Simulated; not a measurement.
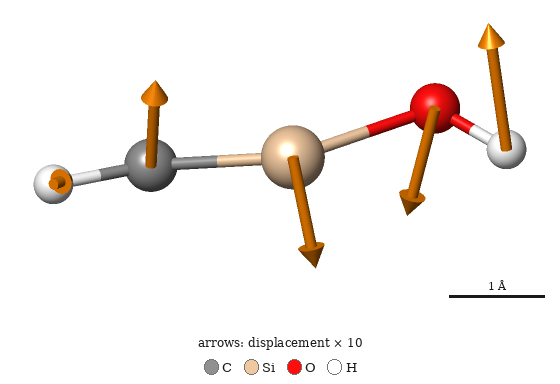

A relaxation of CH₂OSi. The starting structure is drawn; orange arrows show the displacements, magnified 10 times. The two geometries are superimposed by the best rigid fit.

Style: ball-and-stick. Shown from a free direction.

Method: RKS PBE0-D4/def2-TZVP.

The input:
```yaml
crystal:
  periodic: [false, false, false]
  atoms:
    - {symbol: C, position_ang: [-1.012370, -0.574132, 0.621713]}
    - {symbol: Si, position_ang: [0.315040, -0.343984, -0.373456]}
    - {symbol: O, position_ang: [1.727158, -1.218228, -0.597801]}
    - {symbol: H, position_ang: [-2.009318, -0.112925, 0.711808]}
    - {symbol: H, position_ang: [2.490220, -0.684126, -0.884797]}
basis:
  gaussian: {orbitals: def2-TZVP}
hamiltonian: {xc: pbe0, dispersion: d4}
relax: {f_tol: 0.005, max_steps: 200}
```

Run as
```bash
dft run in.yaml --threads 2 --pin off --events-out ev --progress --plain --max-ram 4352MiB
```

Question: What happened in the run?

Answer: The largest move after the best rigid fit is that of H5, 0.14 Å. Largest moves by element: H 0.14 Å, O 0.13 Å, Si 0.13 Å, C 0.11 Å. Among the contacts that change: Si2–O3 1.676 → 1.636 Å, C1–Si2 1.675 → 1.652 Å, C1–H4 1.102 → 1.081 Å, O3–H5 0.975 → 0.959 Å. Bond angles that change, for instance: Si2–C1–H4 135.1° → 139.1°, Si2–O3–H5 114.4° → 116.8°. Among other motions, groups turn about Si2–O3 by about 30°. The energy falls by 0.050 eV in 7 accepted moves (10 points after the start). Largest force component: 0.93 eV/Å at the start, 0.0018 eV/Å at the end. The line search rejected the trial steps at points 3, 6, 8 of the run, counted from 0. The run took 18 s on 2 threads of Arm Neoverse V1, on a shared host.
